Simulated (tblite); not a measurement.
**Geometry relaxation, with input and output: C5H6F2GeN2**

- system: C5H6F2GeN2, SMILES FC(F)c1cn[c]([GeH3])cn1
- method: GFN2-xTB geometry optimisation, gas phase (tblite 0.8.0)

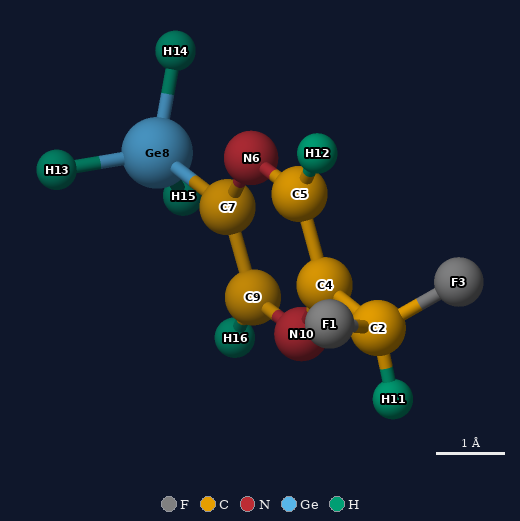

The structure as given in the input (ball-and-stick view, seen at a tilt; atoms are numbered from 1 in the order of the input). Sticks mark near contacts. Bond lengths as drawn: C–C 1.40 to 1.50 Å, C–F 1.37 to 1.39 Å, C–Ge 1.92 Å, C–H 1.07 to 1.11 Å, C–N 1.35 to 1.37 Å and Ge–H 1.54 Å.

Input file:
```
{"job": {"xc": "GFN2-xTB", "basis": "xTB", "kind": "relax"}, "charge": 0, "multiplicity": 1}
F     -3.581200     0.813300    -0.350000
C     -2.968400    -0.402900    -0.206700
F     -3.405700    -1.017300     0.964400
C     -1.481700    -0.204900    -0.131600
C     -0.907300     0.558300     0.903000
N      0.437900     0.718600     0.931000
C      1.248500     0.139900     0.003100
Ge     3.150400     0.425000     0.078500
C      0.682000    -0.627000    -1.015800
N     -0.676100    -0.784600    -1.052100
H     -3.227800    -1.054200    -1.064300
H     -1.527300     1.029000     1.650600
H      3.506100     1.644700    -0.794200
H      3.578600     0.685200     1.536700
H      3.870900    -0.830000    -0.457500
H      1.293600    -1.084200    -1.762400
```

The first line tells a small driver script what to run in tblite; the rest is the geometry in Å.

Run on 1 CPU thread, shared host.

Run as:
```bash
OMP_NUM_THREADS=1 python <driver script> task.json out
```

Log:
```
step      E/eV     max force
  0    -842.38131    2.961
  1    -842.60962    0.884
  2    -842.68260    0.725
  3    -842.74179    0.563
  4    -842.75407    0.415
  5    -842.76392    0.204
  6    -842.76705    0.128
  7    -842.76916    0.103
  8    -842.77044    0.093
  9    -842.77180    0.104
 10    -842.77310    0.093
 11    -842.77424    0.078
 12    -842.77500    0.053
 13    -842.77551    0.052
 14    -842.77595    0.071
 15    -842.77646    0.074
 16    -842.77706    0.071
 17    -842.77763    0.055
 18    -842.77805    0.054
 19    -842.77837    0.053
 20    -842.77866    0.054
 21    -842.77897    0.053
 22    -842.77931    0.051
 23    -842.77968    0.043
 24    -842.77999    0.039
 25    -842.77999    0.039
 26    -842.78012    0.030
 27    -842.78032    0.024
 28    -842.78039    0.029
 29    -842.78057    0.034
 30    -842.78067    0.041
 31    -842.78078    0.036
 32    -842.78088    0.032
 33    -842.78098    0.027
 34    -842.78106    0.021
 35    -842.78114    0.025
 36    -842.78124    0.026
 37    -842.78138    0.034
 38    -842.78151    0.030
 39    -842.78161    0.024
 40    -842.78168    0.027
 41    -842.78174    0.028
 42    -842.78180    0.022
 43    -842.78185    0.017
 44    -842.78190    0.016
 45    -842.78195    0.018
 46    -842.78200    0.020
 47    -842.78205    0.016
 48    -842.78209    0.016
 49    -842.78213    0.011
 50    -842.78215    0.011
 51    -842.78216    0.010
 52    -842.78218    0.009
 53    -842.78219    0.009
 54    -842.78221    0.008
 55    -842.78221    0.006
 56    -842.78222    0.008
 57    -842.78223    0.008
 58    -842.78224    0.008
 59    -842.78225    0.009
 60    -842.78225    0.006
 61    -842.78225    0.003
```

Trajectory as extended XYZ (Å, eV, eV/Å), 12 frames, from step=0 to step=61:
```
16
Properties=species:S:1:pos:R:3:forces:R:3 step=0 energy=-842.38131
F    -3.5812    0.8133   -0.3500    0.0470  -0.7760   0.3520
C    -2.9684   -0.4029   -0.2067    0.1040  -0.4000   0.0340
F    -3.4057   -1.0173    0.9644    0.1030   0.7950  -0.9980
C    -1.4817   -0.2049   -0.1316    2.0720  -0.1310  -0.1740
C    -0.9073    0.5583    0.9030    1.6520  -0.4130  -1.0700
N     0.4379    0.7186    0.9310   -0.5060  -0.4070  -0.3290
C     1.2485    0.1399    0.0031   -1.8970   0.2370   0.5130
Ge    3.1504    0.4250    0.0785    0.9740   0.3250   0.4520
C     0.6820   -0.6270   -1.0158   -2.6200   0.6010   1.2410
N    -0.6761   -0.7846   -1.0521    0.5870   0.2660   0.1560
H    -3.2278   -1.0542   -1.0643   -0.1760   0.2020   0.2770
H    -1.5273    1.0290    1.6506    0.3020   0.0770   0.0990
H     3.5061    1.6447   -0.7942   -0.0780  -0.5390   0.3440
H     3.5786    0.6852    1.5367   -0.1640  -0.0870  -0.7030
H     3.8709   -0.8300   -0.4575   -0.3020   0.5480   0.1610
H     1.2936   -1.0842   -1.7624   -0.0990  -0.2960  -0.3570
16
Properties=species:S:1:pos:R:3:forces:R:3 step=5 energy=-842.76392
F    -3.5719    0.7689   -0.3263    0.0610   0.1240  -0.0590
C    -2.9230   -0.4164   -0.2196   -0.1840  -0.0310   0.0830
F    -3.4002   -0.9749    0.9226    0.0890  -0.0640   0.0440
C    -1.4324   -0.2165   -0.1399    0.0430   0.0480   0.0160
C    -0.8616    0.5502    0.8740    0.0910  -0.0280  -0.0170
N     0.4494    0.7266    0.9495   -0.0030  -0.0530  -0.0850
C     1.2073    0.1505    0.0198   -0.0900  -0.0340  -0.0310
Ge    3.1488    0.4332    0.0965   -0.1120   0.0070   0.0660
C     0.6165   -0.6115   -0.9887   -0.0580   0.0240   0.0310
N    -0.6892   -0.7976   -1.0744    0.0990   0.0500   0.0740
H    -3.2335   -1.0499   -1.0601    0.1020  -0.0490  -0.0870
H    -1.4763    1.0194    1.6314    0.0800   0.0120   0.0050
H     3.5047    1.6009   -0.7646    0.0100  -0.0380   0.0350
H     3.5731    0.6839    1.4972   -0.0160   0.0310  -0.0040
H     3.8451   -0.7785   -0.4425   -0.0580   0.0660   0.0050
H     1.2356   -1.0795   -1.7424   -0.0530  -0.0640  -0.0770
16
Properties=species:S:1:pos:R:3:forces:R:3 step=11 energy=-842.77424
F    -3.5588    0.7771   -0.3340   -0.0310  -0.0320   0.0230
C    -2.9229   -0.4159   -0.2163    0.0080   0.0040  -0.0070
F    -3.3871   -0.9831    0.9254   -0.0390   0.0250  -0.0160
C    -1.4336   -0.2116   -0.1341    0.0380  -0.0120  -0.0220
C    -0.8568    0.5501    0.8759    0.0510   0.0170   0.0220
N     0.4528    0.7198    0.9409    0.0530   0.0010  -0.0140
C     1.2025    0.1428    0.0087    0.0310  -0.0180  -0.0230
Ge    3.1336    0.4381    0.1104   -0.0370  -0.0190  -0.0360
C     0.6098   -0.6180   -0.9975   -0.0140   0.0000  -0.0020
N    -0.6957   -0.7949   -1.0696    0.0160  -0.0300  -0.0370
H    -3.2094   -1.0515   -1.0660    0.0040   0.0010   0.0000
H    -1.4537    1.0265    1.6394   -0.0210   0.0250   0.0460
H     3.5055    1.5919   -0.7529    0.0030   0.0570  -0.0080
H     3.5648    0.6948    1.5025   -0.0280   0.0220   0.0690
H     3.8270   -0.7617   -0.4402    0.0150  -0.0370   0.0040
H     1.2144   -1.0955   -1.7599   -0.0480  -0.0050   0.0010
16
Properties=species:S:1:pos:R:3:forces:R:3 step=16 energy=-842.77706
F    -3.5633    0.7738   -0.3321    0.0020  -0.0020  -0.0140
C    -2.9196   -0.4148   -0.2152    0.0020   0.0150   0.0000
F    -3.3928   -0.9810    0.9226   -0.0020  -0.0180   0.0050
C    -1.4287   -0.2086   -0.1301   -0.0530  -0.0040   0.0160
C    -0.8462    0.5525    0.8797   -0.0270  -0.0100  -0.0200
N     0.4646    0.7175    0.9350   -0.0100  -0.0090  -0.0050
C     1.2055    0.1360   -0.0016    0.0350   0.0180  -0.0020
Ge    3.1320    0.4397    0.1114    0.0550   0.0070  -0.0130
C     0.6062   -0.6234   -1.0045    0.0070  -0.0060   0.0010
N    -0.6991   -0.7965   -1.0698   -0.0350   0.0180   0.0250
H    -3.1981   -1.0515   -1.0682    0.0050   0.0190   0.0250
H    -1.4420    1.0307    1.6469    0.0440  -0.0160  -0.0220
H     3.5049    1.6033   -0.7476   -0.0080  -0.0190   0.0310
H     3.5460    0.7035    1.5149   -0.0530  -0.0130  -0.0450
H     3.8253   -0.7658   -0.4369    0.0210   0.0240   0.0270
H     1.1978   -1.1063   -1.7718    0.0190  -0.0050  -0.0090
16
Properties=species:S:1:pos:R:3:forces:R:3 step=22 energy=-842.77931
F    -3.5691    0.7737   -0.3340    0.0130   0.0110   0.0220
C    -2.9211   -0.4112   -0.2106   -0.0050  -0.0150  -0.0050
F    -3.3996   -0.9841    0.9219    0.0110   0.0200   0.0100
C    -1.4310   -0.2071   -0.1251    0.0140   0.0160   0.0090
C    -0.8374    0.5518    0.8787    0.0120   0.0040   0.0120
N     0.4745    0.7125    0.9246    0.0000   0.0210   0.0150
C     1.2123    0.1320   -0.0154   -0.0500  -0.0080   0.0010
Ge    3.1365    0.4400    0.1058   -0.0310   0.0030   0.0210
C     0.6017   -0.6286   -1.0103   -0.0120  -0.0070  -0.0220
N    -0.7052   -0.7968   -1.0670   -0.0060  -0.0020   0.0070
H    -3.1902   -1.0472   -1.0648   -0.0240  -0.0230  -0.0280
H    -1.4197    1.0331    1.6532    0.0060  -0.0110  -0.0120
H     3.5052    1.6121   -0.7357    0.0190   0.0080  -0.0190
H     3.5083    0.7064    1.5160   -0.0080  -0.0060   0.0150
H     3.8412   -0.7627   -0.4238    0.0470   0.0020  -0.0040
H     1.1859   -1.1150   -1.7808    0.0160  -0.0130  -0.0200
16
Properties=species:S:1:pos:R:3:forces:R:3 step=27 energy=-842.78032
F    -3.5680    0.7748   -0.3317    0.0030   0.0110   0.0100
C    -2.9216   -0.4111   -0.2099   -0.0050  -0.0020   0.0080
F    -3.3998   -0.9826    0.9233    0.0040   0.0070   0.0090
C    -1.4314   -0.2062   -0.1233    0.0150  -0.0090  -0.0160
C    -0.8345    0.5521    0.8792   -0.0050   0.0000  -0.0010
N     0.4772    0.7124    0.9214    0.0070  -0.0090  -0.0170
C     1.2101    0.1298   -0.0214    0.0000  -0.0060  -0.0070
Ge    3.1344    0.4398    0.1048   -0.0070   0.0000   0.0060
C     0.5982   -0.6314   -1.0152    0.0110   0.0000  -0.0020
N    -0.7091   -0.7979   -1.0667    0.0060  -0.0060  -0.0120
H    -3.1920   -1.0472   -1.0650   -0.0100   0.0000   0.0020
H    -1.4124    1.0335    1.6558   -0.0210  -0.0010   0.0030
H     3.5087    1.6142   -0.7335    0.0080  -0.0050  -0.0070
H     3.4925    0.7058    1.5185   -0.0030   0.0000   0.0180
H     3.8562   -0.7579   -0.4182    0.0180   0.0150   0.0010
H     1.1839   -1.1192   -1.7855   -0.0230   0.0030   0.0050
16
Properties=species:S:1:pos:R:3:forces:R:3 step=33 energy=-842.78098
F    -3.5638    0.7787   -0.3258    0.0020   0.0060   0.0030
C    -2.9217   -0.4103   -0.2078   -0.0080  -0.0010   0.0010
F    -3.3963   -0.9787    0.9284    0.0060   0.0020   0.0050
C    -1.4308   -0.2090   -0.1274   -0.0100   0.0020   0.0040
C    -0.8360    0.5501    0.8758    0.0020  -0.0020  -0.0020
N     0.4757    0.7108    0.9178    0.0090  -0.0010   0.0050
C     1.2104    0.1279   -0.0237   -0.0090   0.0000   0.0000
Ge    3.1347    0.4415    0.1094    0.0020  -0.0010  -0.0050
C     0.5987   -0.6328   -1.0179    0.0000  -0.0080  -0.0130
N    -0.7085   -0.7998   -1.0709   -0.0170   0.0030   0.0080
H    -3.1994   -1.0455   -1.0610   -0.0120  -0.0020  -0.0010
H    -1.4188    1.0297    1.6513    0.0190  -0.0080  -0.0170
H     3.5130    1.6109   -0.7354   -0.0040   0.0070   0.0160
H     3.4889    0.7059    1.5260   -0.0110   0.0050  -0.0110
H     3.8676   -0.7486   -0.4161    0.0050  -0.0030   0.0130
H     1.1788   -1.1220   -1.7899    0.0240  -0.0010  -0.0070
16
Properties=species:S:1:pos:R:3:forces:R:3 step=38 energy=-842.78151
F    -3.5603    0.7845   -0.3195   -0.0030  -0.0130   0.0140
C    -2.9242   -0.4084   -0.2046    0.0140  -0.0010  -0.0060
F    -3.3915   -0.9749    0.9358   -0.0060   0.0160  -0.0040
C    -1.4318   -0.2118   -0.1315    0.0130  -0.0030  -0.0090
C    -0.8344    0.5465    0.8706   -0.0010  -0.0010  -0.0020
N     0.4771    0.7067    0.9139   -0.0060  -0.0090  -0.0150
C     1.2095    0.1240   -0.0292    0.0160  -0.0100  -0.0090
Ge    3.1335    0.4416    0.1103    0.0050   0.0000  -0.0010
C     0.5973   -0.6361   -1.0239    0.0010   0.0030   0.0070
N    -0.7108   -0.8031   -1.0756    0.0190  -0.0080  -0.0140
H    -3.2126   -1.0427   -1.0551    0.0000   0.0030   0.0030
H    -1.4173    1.0260    1.6440   -0.0040   0.0160   0.0250
H     3.5146    1.6132   -0.7288   -0.0080   0.0140   0.0020
H     3.4794    0.7091    1.5276   -0.0140   0.0050   0.0050
H     3.8810   -0.7425   -0.4067   -0.0030  -0.0130   0.0040
H     1.1828   -1.1231   -1.7944   -0.0230   0.0010   0.0000
16
Properties=species:S:1:pos:R:3:forces:R:3 step=44 energy=-842.78190
F    -3.5579    0.7869   -0.3121    0.0030   0.0110  -0.0090
C    -2.9236   -0.4072   -0.2029   -0.0080   0.0020   0.0030
F    -3.3883   -0.9694    0.9407    0.0050  -0.0120   0.0060
C    -1.4307   -0.2143   -0.1358    0.0020   0.0050   0.0070
C    -0.8333    0.5440    0.8666    0.0150   0.0020   0.0020
N     0.4782    0.7026    0.9088    0.0150  -0.0020  -0.0040
C     1.2114    0.1195   -0.0338    0.0040  -0.0050  -0.0120
Ge    3.1348    0.4420    0.1109   -0.0140  -0.0010   0.0040
C     0.5981   -0.6392   -1.0287   -0.0040   0.0000  -0.0010
N    -0.7102   -0.8056   -1.0802   -0.0030   0.0020   0.0020
H    -3.2211   -1.0403   -1.0508    0.0080  -0.0040  -0.0060
H    -1.4135    1.0254    1.6419   -0.0020  -0.0010  -0.0010
H     3.5124    1.6193   -0.7229   -0.0040  -0.0040  -0.0010
H     3.4666    0.7134    1.5308   -0.0060   0.0020   0.0080
H     3.8890   -0.7421   -0.3984   -0.0060   0.0060   0.0010
H     1.1804   -1.1260   -1.8014   -0.0070  -0.0010   0.0010
16
Properties=species:S:1:pos:R:3:forces:R:3 step=49 energy=-842.78213
F    -3.5552    0.7897   -0.3101   -0.0010  -0.0090   0.0050
C    -2.9230   -0.4058   -0.2007    0.0090  -0.0010  -0.0010
F    -3.3847   -0.9691    0.9438   -0.0030   0.0070  -0.0070
C    -1.4294   -0.2142   -0.1361   -0.0010   0.0010   0.0010
C    -0.8289    0.5433    0.8650   -0.0060   0.0010   0.0020
N     0.4828    0.7000    0.9045   -0.0050   0.0010   0.0040
C     1.2134    0.1155   -0.0395   -0.0100   0.0030   0.0020
Ge    3.1336    0.4428    0.1132    0.0020   0.0000   0.0000
C     0.5970   -0.6419   -1.0330   -0.0040  -0.0020  -0.0070
N    -0.7116   -0.8061   -1.0820   -0.0080  -0.0010   0.0010
H    -3.2219   -1.0389   -1.0485    0.0080   0.0030   0.0020
H    -1.4092    1.0249    1.6403    0.0110   0.0020   0.0020
H     3.5085    1.6218   -0.7194    0.0020  -0.0070   0.0000
H     3.4545    0.7167    1.5355   -0.0050  -0.0020  -0.0030
H     3.8913   -0.7401   -0.3926    0.0060   0.0060   0.0010
H     1.1753   -1.1297   -1.8077    0.0050  -0.0020  -0.0020
16
Properties=species:S:1:pos:R:3:forces:R:3 step=55 energy=-842.78221
F    -3.5549    0.7898   -0.3084   -0.0030  -0.0020  -0.0020
C    -2.9222   -0.4053   -0.1998   -0.0010   0.0000   0.0000
F    -3.3843   -0.9682    0.9445   -0.0020  -0.0030  -0.0020
C    -1.4291   -0.2140   -0.1359   -0.0010   0.0020   0.0020
C    -0.8279    0.5434    0.8647    0.0010   0.0000   0.0010
N     0.4838    0.6988    0.9030    0.0010  -0.0010  -0.0040
C     1.2126    0.1141   -0.0422    0.0060  -0.0010  -0.0010
Ge    3.1322    0.4426    0.1139    0.0060   0.0000  -0.0020
C     0.5956   -0.6430   -1.0358   -0.0020   0.0010   0.0030
N    -0.7131   -0.8066   -1.0829    0.0000   0.0020   0.0020
H    -3.2196   -1.0383   -1.0481   -0.0020   0.0000   0.0010
H    -1.4053    1.0259    1.6414   -0.0030   0.0000   0.0010
H     3.5080    1.6212   -0.7185    0.0020   0.0000  -0.0010
H     3.4476    0.7174    1.5370   -0.0040  -0.0010  -0.0020
H     3.8950   -0.7375   -0.3898    0.0050   0.0000   0.0010
H     1.1741   -1.1313   -1.8104   -0.0040   0.0030   0.0030
16
Properties=species:S:1:pos:R:3:forces:R:3 step=61 energy=-842.78225
F    -3.5563    0.7893   -0.3085   -0.0010   0.0000   0.0000
C    -2.9226   -0.4052   -0.1995   -0.0010   0.0000   0.0000
F    -3.3854   -0.9691    0.9440   -0.0010  -0.0010   0.0010
C    -1.4296   -0.2132   -0.1350    0.0010   0.0000  -0.0010
C    -0.8270    0.5438    0.8651    0.0020   0.0000   0.0000
N     0.4849    0.6985    0.9021    0.0010   0.0000   0.0020
C     1.2132    0.1134   -0.0432   -0.0010   0.0000   0.0000
Ge    3.1332    0.4421    0.1131   -0.0030   0.0000   0.0000
C     0.5948   -0.6432   -1.0361    0.0000   0.0010   0.0000
N    -0.7141   -0.8059   -1.0823    0.0010  -0.0010  -0.0010
H    -3.2189   -1.0382   -1.0481   -0.0010  -0.0010  -0.0010
H    -1.4037    1.0265    1.6422    0.0000   0.0010   0.0010
H     3.5090    1.6209   -0.7189    0.0020   0.0010   0.0000
H     3.4429    0.7172    1.5373    0.0020   0.0010   0.0010
H     3.8998   -0.7367   -0.3882    0.0010  -0.0010   0.0010
H     1.1722   -1.1314   -1.8114   -0.0020  -0.0010  -0.0010
```

Key numbers:

```csv
quantity,value
outcome,converged
total energy,−842.7823 eV
peak memory,0.2 GiB
```

Cost: the GFN2-xTB geometry optimisation behind this (16 atoms in its input) took 0.46 s on one thread of Arm Neoverse V1. The machine was shared, so the time is rough.
